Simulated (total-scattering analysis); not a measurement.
# Pair distribution function of liquid Zr

1000 atoms of liquid Zr at 1800 K were simulated by classical molecular dynamics, EAM Zr potential (Mendelev and Ackland, Philos. Mag. Lett. 87, 349 (2007)). The density is 6.08 g/cm³. All curves are averages over 8.0 ps. How it was made: 1000 atoms placed at random at 6.06 g/cm³, melted at 2870 K for 8 ps, cooled at 50 K/ps. This is an undercooled liquid, since Zr melts at about 2128 K.

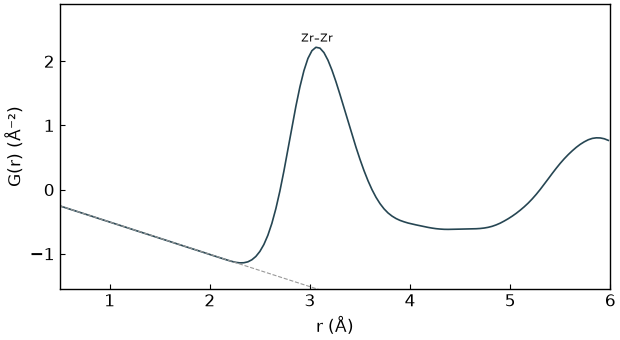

The first peak marks the nearest neighbours, whose g(r) is highest at 3.02 Å; up to the first minimum of g(r), at 4.28 Å, there are 12.8 of them. g(r) is still 0.7 there, so the count depends on where the shell is taken to end. The dashed line is −4πρ₀r, with 0.0401 atoms per Å³; G(r) runs along it at small r, where there are no pairs. The curve includes the broadening of a measurement up to Q = 22 Å⁻¹ with a Lorch window.

Measured cost: 1.9 min on 1 thread of Arm Neoverse V1, shared host (LAMMPS, dynamics of 50277 steps in all, Zr, 1000 atoms).
